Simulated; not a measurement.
# How the atoms sit in NaLuS₂

NaLuS₂ in the tetragonal space group P4̄m2, a = 4.140 Å and c = 6.531 Å. This is the relaxed structure, by PBEsol.

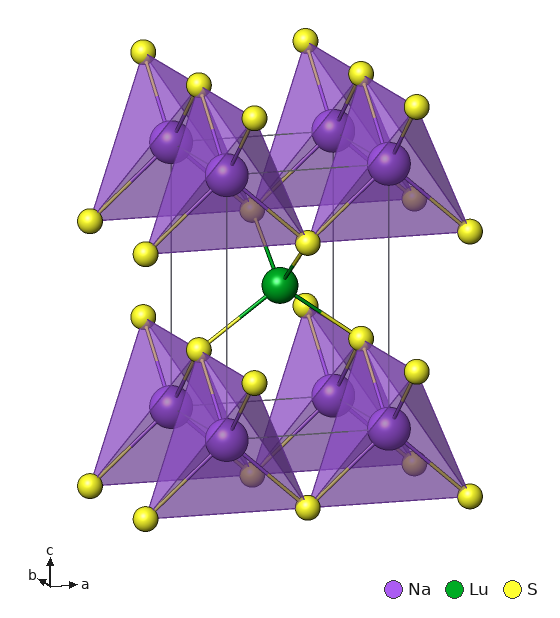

The Na atoms sit inside the shaded polyhedra. The frame is the conventional cell. Atoms beyond the cell are drawn where they complete the neighbours of those inside.

Around each Na lie four S, at the corners of a distorted tetrahedron, 2.75 Å away. Around each Lu lie four S, at the corners of a regular tetrahedron, 2.53 Å away. The NaS₄ tetrahedra share corners with one another. The LuS₄ tetrahedra share corners with one another. Each S is bound to two Lu and two Na. The bonds link all atoms into one three-dimensional net.

With 1 formula unit in a cell of 111.9 Å³ the density is 3.89 g/cm³. The structure was constructed for the calculation and doesn't come from an experiment.

Cost of the run (cell relaxation, PBEsol, NaLuS2, 4 atoms, k-mesh 6×6×4, cutoff 420 eV): 17 s of wall time on 2 threads of Intel Xeon Platinum 8259CL at 2.50GHz (Skylake/Cascade Lake), shared host.
